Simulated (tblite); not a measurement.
Run report: C$_{4}$H$_{9}$N$_{3}$Si, geometry relaxation

C$_{4}$H$_{9}$N$_{3}$Si, computed with GFN2-xTB geometry optimisation, gas phase (tblite 0.8.0).

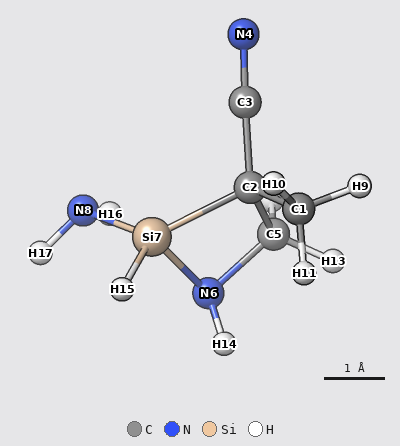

Figure 1. The structure as given in the input (ball-and-stick view, seen at a tilt; atoms are numbered from 1 in the order of the input).

### Input
```
{"job": {"xc": "GFN2-xTB", "basis": "xTB", "kind": "relax"}, "charge": 0, "multiplicity": 1}
C     -1.976100     0.176900    -0.257200
C     -0.634200     0.053000     0.420600
C     -0.686000     0.421600     1.824000
N     -0.798100     0.725600     2.930700
C      0.100300    -1.319600     0.165000
N      0.981100    -0.786100    -0.909300
Si     0.801800     0.844100    -0.462200
N      2.324400     1.032400     0.233200
H     -2.724600    -0.467000     0.228900
H     -2.366000     1.207900    -0.210300
H     -1.951900    -0.118900    -1.313400
H      0.657000    -1.730700     1.015300
H     -0.559300    -2.129300    -0.174300
H      0.613300    -0.912600    -1.847500
H      0.603600     1.615700    -1.698500
H      2.626700     0.105500     0.539200
H      2.981000     1.293500    -0.494000
```

The first line tells a small driver script what to run in tblite; the rest is the geometry in Å.

Run on 1 CPU thread, shared host.

Run as:
```bash
OMP_NUM_THREADS=1 python <driver script> task.json out
```

### The program's output
```
step      E/eV     max force
  0    -641.73970    2.817
  1    -641.98376    1.317
  2    -642.02202    3.864
  3    -642.15152    0.926
  4    -642.26267    1.196
  5    -642.35102    1.069
  6    -642.41180    0.810
  7    -642.48514    0.727
  8    -642.55110    0.685
  9    -642.59701    0.547
 10    -642.63025    0.384
 11    -642.65252    0.336
 12    -642.66646    0.341
 13    -642.68290    0.326
 14    -642.69540    0.281
 15    -642.70274    0.229
 16    -642.70813    0.284
 17    -642.71417    0.307
 18    -642.72436    0.285
 19    -642.73724    0.292
 20    -642.74612    0.245
 21    -642.75762    0.313
 22    -642.77579    0.365
 23    -642.80221    0.442
 24    -642.82717    0.465
 25    -642.85056    0.363
 26    -642.87004    0.367
 27    -642.87635    0.737
 28    -642.89311    0.314
 29    -642.91086    0.222
 30    -642.93110    0.273
 31    -642.93856    0.270
 32    -642.94720    0.246
 33    -642.96139    0.197
 34    -642.97049    0.522
 35    -642.97736    0.216
 36    -642.98340    0.204
 37    -642.98947    0.239
 38    -642.99507    0.418
 39    -643.00277    0.353
 40    -643.01054    0.209
 41    -643.01533    0.172
 42    -643.01945    0.182
 43    -643.02433    0.297
 44    -643.02931    0.188
 45    -643.03595    0.196
 46    -643.03954    0.151
 47    -643.04152    0.109
 48    -643.04303    0.104
 49    -643.04464    0.085
 50    -643.04546    0.076
 51    -643.04624    0.073
 52    -643.04677    0.073
 53    -643.04725    0.069
 54    -643.04765    0.052
 55    -643.04800    0.046
 56    -643.04833    0.052
 57    -643.04874    0.064
 58    -643.04918    0.059
 59    -643.04962    0.057
 60    -643.04996    0.041
 61    -643.05024    0.048
 62    -643.05050    0.060
 63    -643.05078    0.058
 64    -643.05104    0.047
 65    -643.05127    0.046
 66    -643.05150    0.040
 67    -643.05178    0.053
 68    -643.05206    0.047
 69    -643.05229    0.034
 70    -643.05244    0.043
 71    -643.05258    0.031
 72    -643.05268    0.022
 73    -643.05275    0.016
 74    -643.05279    0.021
 75    -643.05284    0.024
 76    -643.05289    0.025
 77    -643.05296    0.023
 78    -643.05302    0.026
 79    -643.05310    0.025
 80    -643.05319    0.025
 81    -643.05329    0.023
 82    -643.05340    0.028
 83    -643.05353    0.032
 84    -643.05371    0.056
 85    -643.05394    0.067
 86    -643.05416    0.051
 87    -643.05433    0.026
 88    -643.05444    0.025
 89    -643.05452    0.033
 90    -643.05461    0.032
 91    -643.05472    0.024
 92    -643.05485    0.020
 93    -643.05498    0.029
 94    -643.05513    0.032
 95    -643.05526    0.094
 96    -643.05547    0.035
 97    -643.05567    0.038
 98    -643.05576    0.040
 99    -643.05581    0.019
100    -643.05586    0.022
101    -643.05590    0.020
102    -643.05594    0.020
103    -643.05597    0.013
104    -643.05599    0.017
105    -643.05603    0.019
106    -643.05607    0.014
107    -643.05611    0.013
108    -643.05615    0.012
109    -643.05618    0.013
110    -643.05620    0.016
111    -643.05622    0.013
112    -643.05623    0.013
113    -643.05624    0.005
114    -643.05625    0.005
115    -643.05625    0.006
116    -643.05626    0.005
117    -643.05626    0.004
118    -643.05626    0.003
119    -643.05627    0.003
```

### Trajectory as extended XYZ (Å, eV, eV/Å), 12 frames, from step=0 to step=119
```
17
Properties=species:S:1:pos:R:3:forces:R:3 step=0 energy=-641.73970
C    -1.9761    0.1769   -0.2572   -0.8620   0.0530  -0.0820
C    -0.6342    0.0530    0.4206   -0.2520  -0.6060   2.4080
C    -0.6860    0.4216    1.8240   -0.7230  -0.1260   0.1550
N    -0.7981    0.7256    2.9307    0.2960  -0.2420  -0.8870
C     0.1003   -1.3196    0.1650   -0.8820   0.5570  -0.8750
N     0.9811   -0.7861   -0.9093   -0.1670  -2.6000  -1.0710
Si    0.8018    0.8441   -0.4622   -0.1890   1.8780  -1.7020
N     2.3244    1.0324    0.2332    1.7030   0.4620   0.7540
H    -2.7246   -0.4670    0.2289    0.2240   0.1090  -0.0280
H    -2.3660    1.2079   -0.2103    0.2760  -0.3400   0.0170
H    -1.9519   -0.1189   -1.3134    0.2510   0.0910   0.2400
H     0.6570   -1.7307    1.0153    0.1320   0.5060  -0.2270
H    -0.5593   -2.1293   -0.1743   -0.0210   0.3050  -0.0340
H     0.6133   -0.9126   -1.8475    0.1080  -0.9470   0.2990
H     0.6036    1.6157   -1.6985   -0.1980   0.2840   0.4190
H     2.6267    0.1055    0.5392    0.1590   0.3600   0.2350
H     2.9810    1.2935   -0.4940    0.1440   0.2570   0.3800
17
Properties=species:S:1:pos:R:3:forces:R:3 step=10 energy=-642.63025
C    -1.9775    0.1907   -0.2278    0.1350   0.0240   0.0030
C    -0.6075    0.0633    0.4469   -0.0180  -0.1640  -0.1250
C    -0.7045    0.3726    1.8274    0.0500   0.2210   0.2050
N    -0.7868    0.6937    2.9274    0.0590  -0.1460  -0.1770
C     0.0060   -1.3062    0.0972   -0.0580  -0.1100   0.0910
N     0.8401   -0.9251   -1.0498   -0.0620  -0.1490   0.0590
Si    0.8589    0.7670   -0.6369    0.2590  -0.2600   0.0660
N     2.3606    1.0575    0.1568    0.1390  -0.0100   0.0760
H    -2.7145   -0.4656    0.2430    0.1230   0.0410   0.0380
H    -2.3512    1.2109   -0.1749    0.0180   0.0170  -0.0700
H    -1.8729   -0.1137   -1.2693   -0.1200   0.1540  -0.0160
H     0.6540   -1.6296    0.9231   -0.1280  -0.2520  -0.1960
H    -0.7168   -2.0835   -0.1616    0.0090   0.0300   0.2230
H     0.6006   -1.3752   -1.9176    0.1350   0.0470   0.0240
H     0.5187    1.7883   -1.5831   -0.0840   0.3160  -0.2010
H     2.7375    0.2971    0.7062   -0.2030   0.0010   0.1260
H     3.1480    1.4700   -0.3170   -0.2540   0.2400  -0.1260
17
Properties=species:S:1:pos:R:3:forces:R:3 step=21 energy=-642.75762
C    -1.9313    0.2407   -0.2307   -0.0520  -0.0260   0.0720
C    -0.5703    0.0251    0.4203    0.1100   0.1300   0.0340
C    -0.6426    0.3554    1.7967    0.1880   0.0140  -0.0660
N    -0.6833    0.6530    2.9026    0.0070   0.0120   0.1530
C    -0.0536   -1.3781    0.0831   -0.0250  -0.0420  -0.0380
N     0.7983   -1.0202   -1.0542   -0.0570   0.1090  -0.0580
Si    0.8605    0.6765   -0.7013    0.1440   0.1470  -0.0710
N     2.3013    1.0885    0.1161    0.0610   0.0670   0.0840
H    -2.6407   -0.4121    0.2731   -0.2960   0.0430  -0.0920
H    -2.2610    1.2741   -0.1372    0.0110  -0.0340   0.0300
H    -1.8962   -0.0179   -1.2889    0.0000   0.0130   0.0560
H     0.5822   -1.7983    0.8648   -0.0720  -0.0560   0.1610
H    -0.8635   -2.0732   -0.1209   -0.0290  -0.1900  -0.2360
H     0.7422   -1.5513   -1.9049    0.0630  -0.0870   0.0390
H     0.5457    1.8117   -1.5550   -0.0780  -0.1470  -0.0970
H     2.6905    0.4656    0.8000    0.0230  -0.0720   0.1250
H     3.0149    1.6726   -0.2732    0.0020   0.1190  -0.0960
17
Properties=species:S:1:pos:R:3:forces:R:3 step=32 energy=-642.94720
C    -1.9140    0.3615   -0.1567   -0.0120  -0.0650  -0.0150
C    -0.5730   -0.0907    0.4066    0.0980  -0.0110  -0.0420
C    -0.4474    0.2459    1.7808   -0.0370  -0.1730  -0.1630
N    -0.3118    0.5870    2.8673    0.0190  -0.0410   0.0980
C    -0.1901   -1.5269   -0.0129   -0.0200   0.0800  -0.0800
N     0.7945   -1.1431   -1.0194    0.0250   0.0540   0.0470
Si    0.8849    0.5445   -0.7087   -0.0070   0.1100  -0.0790
N     2.1498    1.2957    0.1612    0.1770  -0.0520  -0.0220
H    -2.7519   -0.1853    0.2742    0.0120  -0.0260   0.0790
H    -2.0537    1.4232    0.0333   -0.0480   0.0060  -0.0050
H    -1.9083    0.1968   -1.2315   -0.1140   0.0240  -0.0360
H     0.2481   -2.1355    0.7825    0.1200   0.1240   0.1760
H    -1.0220   -2.1081   -0.4193   -0.1180   0.1460  -0.1510
H     1.1879   -1.8091   -1.6653    0.0010  -0.0290   0.1160
H     0.5520    1.4844   -1.7831   -0.0090  -0.1670   0.0960
H     2.6357    0.8484    0.9210   -0.1110  -0.0110   0.0510
H     2.7122    2.0231   -0.2399    0.0230   0.0300  -0.0680
17
Properties=species:S:1:pos:R:3:forces:R:3 step=43 energy=-643.02433
C    -1.9575    0.3987   -0.1326    0.0650  -0.0450   0.0410
C    -0.5827   -0.0615    0.3525   -0.0180   0.1170  -0.0470
C    -0.4119    0.1827    1.7451   -0.0060  -0.1050  -0.2780
N    -0.2065    0.3956    2.8533    0.0030   0.0250   0.0790
C    -0.2147   -1.4993   -0.0653   -0.1060   0.0710   0.1460
N     0.8740   -1.1562   -0.9629   -0.0860   0.0600   0.1620
Si    0.9238    0.5392   -0.7302   -0.0450  -0.0360   0.1050
N     2.2741    1.2316    0.0588   -0.0500  -0.0380  -0.1900
H    -2.7516   -0.1657    0.3594    0.0140   0.0770   0.0560
H    -2.0871    1.4607    0.0773   -0.0580  -0.0830   0.0130
H    -2.0587    0.2454   -1.2071    0.1020   0.0110   0.0580
H     0.1075   -2.1112    0.7859    0.0330  -0.0430  -0.0650
H    -1.0522   -1.9999   -0.5615    0.0730  -0.0460  -0.0710
H     1.3878   -1.8568   -1.4631    0.0450  -0.1300  -0.0300
H     0.5104    1.3260   -1.8789    0.0820   0.1580  -0.0630
H     2.5289    1.0008    1.0008   -0.0330  -0.0700   0.1520
H     2.7095    2.0821   -0.2416   -0.0140   0.0770  -0.0690
17
Properties=species:S:1:pos:R:3:forces:R:3 step=54 energy=-643.04765
C    -1.9654    0.4163   -0.1067   -0.0330   0.0030  -0.0140
C    -0.5877   -0.0617    0.3318   -0.0210   0.0100  -0.0180
C    -0.3754    0.1533    1.7208   -0.0110   0.0200   0.0130
N    -0.1489    0.3419    2.8302    0.0010   0.0060  -0.0420
C    -0.2344   -1.5055   -0.0786    0.0010   0.0090  -0.0120
N     0.9231   -1.1798   -0.8929    0.0000   0.0180   0.0300
Si    0.9233    0.5258   -0.7481    0.0460  -0.0190  -0.0160
N     2.2833    1.2258    0.0198   -0.0110   0.0050   0.0300
H    -2.7581   -0.1323    0.4033    0.0220  -0.0180   0.0190
H    -2.0914    1.4761    0.1111    0.0300  -0.0190   0.0220
H    -2.0816    0.2740   -1.1791   -0.0010  -0.0170  -0.0040
H     0.0242   -2.1477    0.7701   -0.0030  -0.0130   0.0190
H    -1.0366   -1.9876   -0.6474    0.0000   0.0310  -0.0200
H     1.4532   -1.8942   -1.3618   -0.0170  -0.0090  -0.0070
H     0.5787    1.3257   -1.9192   -0.0130  -0.0030   0.0150
H     2.4503    1.0594    0.9997    0.0180  -0.0020  -0.0220
H     2.6364    2.1225   -0.2629   -0.0090  -0.0010   0.0090
17
Properties=species:S:1:pos:R:3:forces:R:3 step=64 energy=-643.05104
C    -1.9703    0.4193   -0.0975   -0.0040   0.0030   0.0040
C    -0.5895   -0.0654    0.3161    0.0120  -0.0140   0.0010
C    -0.3574    0.1520    1.7010   -0.0070   0.0010   0.0080
N    -0.1108    0.3486    2.8043    0.0020   0.0120   0.0200
C    -0.2433   -1.5091   -0.0945   -0.0110  -0.0040   0.0000
N     0.9607   -1.1970   -0.8441   -0.0180   0.0180   0.0400
Si    0.9348    0.5124   -0.7471    0.0220  -0.0330  -0.0210
N     2.2739    1.2449    0.0245   -0.0060   0.0010  -0.0190
H    -2.7522   -0.1288    0.4283   -0.0110  -0.0190   0.0060
H    -2.0785    1.4764    0.1356   -0.0230   0.0300  -0.0040
H    -2.1096    0.2848   -1.1678    0.0000  -0.0070  -0.0080
H    -0.0432   -2.1726    0.7534    0.0100  -0.0110   0.0160
H    -1.0278   -1.9599   -0.7114   -0.0040   0.0110  -0.0200
H     1.4742   -1.9171   -1.3219    0.0200   0.0000  -0.0250
H     0.5869    1.2893   -1.9321    0.0000   0.0130  -0.0050
H     2.4526    1.0805    1.0023    0.0030  -0.0080  -0.0120
H     2.5926    2.1538   -0.2588    0.0150   0.0070   0.0200
17
Properties=species:S:1:pos:R:3:forces:R:3 step=75 energy=-643.05284
C    -1.9773    0.4109   -0.0965    0.0010  -0.0030   0.0010
C    -0.5902   -0.0598    0.3174    0.0000   0.0050   0.0000
C    -0.3629    0.1666    1.7025    0.0100  -0.0080  -0.0040
N    -0.1212    0.3740    2.8049   -0.0040   0.0050   0.0020
C    -0.2405   -1.5036   -0.0917   -0.0100  -0.0020   0.0080
N     0.9804   -1.1942   -0.8157   -0.0030  -0.0180  -0.0090
Si    0.9367    0.5163   -0.7485   -0.0090   0.0040   0.0000
N     2.2847    1.2378    0.0162    0.0080  -0.0030  -0.0030
H    -2.7499   -0.1471    0.4336   -0.0070  -0.0010  -0.0070
H    -2.1032    1.4683    0.1307    0.0060  -0.0050  -0.0020
H    -2.1163    0.2681   -1.1662   -0.0020   0.0010   0.0000
H    -0.0580   -2.1736    0.7559    0.0040   0.0030  -0.0080
H    -1.0161   -1.9447   -0.7268    0.0000   0.0020   0.0000
H     1.4655   -1.9048   -1.3379    0.0000   0.0150   0.0190
H     0.5847    1.2976   -1.9300   -0.0010   0.0030   0.0010
H     2.4723    1.0471    0.9873    0.0150  -0.0020  -0.0040
H     2.6041    2.1530   -0.2452   -0.0080   0.0040   0.0060
17
Properties=species:S:1:pos:R:3:forces:R:3 step=86 energy=-643.05416
C    -1.9860    0.4035   -0.0977    0.0020   0.0040  -0.0100
C    -0.5967   -0.0584    0.3199   -0.0130   0.0110   0.0010
C    -0.3716    0.1779    1.7035    0.0130  -0.0110   0.0170
N    -0.1306    0.4035    2.8027   -0.0090  -0.0100  -0.0110
C    -0.2441   -1.5009   -0.0913   -0.0120   0.0100   0.0080
N     0.9828   -1.1868   -0.8014    0.0280  -0.0400  -0.0160
Si    0.9357    0.5222   -0.7406   -0.0160   0.0050   0.0090
N     2.3115    1.2256   -0.0068   -0.0150  -0.0110   0.0110
H    -2.7566   -0.1637    0.4273    0.0110   0.0290  -0.0070
H    -2.1202    1.4607    0.1279   -0.0030  -0.0280   0.0080
H    -2.1187    0.2598   -1.1681   -0.0050   0.0050  -0.0030
H    -0.0700   -2.1804    0.7500    0.0030   0.0180   0.0150
H    -1.0158   -1.9344   -0.7368    0.0090  -0.0040  -0.0020
H     1.4823   -1.8948   -1.3125   -0.0030  -0.0030   0.0000
H     0.5791    1.3141   -1.9132   -0.0090   0.0060  -0.0130
H     2.5383    0.9929    0.9474    0.0130   0.0040  -0.0180
H     2.5733    2.1712   -0.2203    0.0080   0.0170   0.0120
17
Properties=species:S:1:pos:R:3:forces:R:3 step=97 energy=-643.05567
C    -1.9928    0.4019   -0.1062    0.0070  -0.0020  -0.0030
C    -0.6033   -0.0542    0.3188   -0.0020   0.0050   0.0040
C    -0.3862    0.1834    1.7038   -0.0100  -0.0080   0.0030
N    -0.1562    0.4054    2.8057    0.0010  -0.0020   0.0100
C    -0.2399   -1.4973   -0.0820   -0.0100   0.0080   0.0010
N     0.9893   -1.1820   -0.7898   -0.0140   0.0060   0.0100
Si    0.9309    0.5281   -0.7386    0.0060  -0.0100   0.0100
N     2.3249    1.2209   -0.0294    0.0040   0.0340  -0.0170
H    -2.7646   -0.1687    0.4120    0.0080   0.0020  -0.0010
H    -2.1345    1.4563    0.1249    0.0080  -0.0010   0.0050
H    -2.1205    0.2640   -1.1780    0.0060  -0.0040  -0.0050
H    -0.0651   -2.1666    0.7678    0.0070   0.0110  -0.0050
H    -1.0067   -1.9418   -0.7256    0.0090  -0.0020  -0.0080
H     1.4902   -1.8890   -1.3007   -0.0070  -0.0010  -0.0040
H     0.5642    1.3353   -1.8986   -0.0020  -0.0110  -0.0080
H     2.6191    0.9263    0.8881   -0.0050  -0.0060  -0.0010
H     2.5439    2.1899   -0.1822   -0.0050  -0.0180   0.0080
17
Properties=species:S:1:pos:R:3:forces:R:3 step=108 energy=-643.05615
C    -1.9904    0.4042   -0.1090    0.0030   0.0010   0.0030
C    -0.6036   -0.0528    0.3221    0.0040  -0.0050  -0.0010
C    -0.3924    0.1806    1.7090   -0.0020   0.0010  -0.0060
N    -0.1657    0.3969    2.8128   -0.0030  -0.0020   0.0030
C    -0.2395   -1.4958   -0.0775   -0.0010  -0.0030  -0.0040
N     0.9917   -1.1811   -0.7818    0.0020   0.0040   0.0100
Si    0.9296    0.5287   -0.7377    0.0030  -0.0010   0.0080
N     2.3273    1.2265   -0.0410    0.0040   0.0020   0.0020
H    -2.7644   -0.1667    0.4048   -0.0040   0.0000   0.0040
H    -2.1301    1.4581    0.1245   -0.0070   0.0080   0.0000
H    -2.1141    0.2686   -1.1817    0.0100  -0.0020   0.0000
H    -0.0674   -2.1642    0.7732    0.0110   0.0030   0.0000
H    -1.0018   -1.9426   -0.7243   -0.0100   0.0040  -0.0050
H     1.4885   -1.8869   -1.2980    0.0000  -0.0080  -0.0050
H     0.5588    1.3260   -1.9030   -0.0050   0.0010  -0.0070
H     2.6402    0.9094    0.8627    0.0040  -0.0030   0.0060
H     2.5263    2.2034   -0.1649   -0.0080  -0.0010  -0.0070
17
Properties=species:S:1:pos:R:3:forces:R:3 step=119 energy=-643.05627
C    -1.9876    0.4056   -0.1091   -0.0010   0.0000   0.0010
C    -0.6017   -0.0526    0.3239   -0.0010  -0.0020   0.0000
C    -0.3933    0.1791    1.7114   -0.0010   0.0020   0.0010
N    -0.1708    0.3931    2.8165   -0.0020  -0.0010  -0.0010
C    -0.2393   -1.4957   -0.0769    0.0000  -0.0020  -0.0010
N     0.9922   -1.1824   -0.7815    0.0010   0.0000   0.0000
Si    0.9305    0.5274   -0.7374   -0.0020   0.0010   0.0010
N     2.3279    1.2276   -0.0422    0.0000  -0.0010  -0.0010
H    -2.7633   -0.1646    0.4035    0.0010   0.0000  -0.0010
H    -2.1285    1.4598    0.1235    0.0020   0.0000  -0.0010
H    -2.1077    0.2691   -1.1820    0.0000   0.0010   0.0020
H    -0.0653   -2.1644    0.7731   -0.0010  -0.0010   0.0020
H    -1.0036   -1.9404   -0.7230    0.0000   0.0000  -0.0020
H     1.4850   -1.8885   -1.3016   -0.0010   0.0010   0.0000
H     0.5566    1.3220   -1.9042    0.0010  -0.0010   0.0020
H     2.6430    0.9109    0.8611    0.0020   0.0020   0.0000
H     2.5191    2.2062   -0.1649    0.0020   0.0010  -0.0010
```

### Summary

| quantity | value |
| --- | --- |
| outcome | converged |
| total energy | −643.0563 eV |
| wall time | 1.4 s |
| peak memory | 0.18 GiB |

Hardware used: one thread of Arm Neoverse N1. The machine was shared with other jobs.
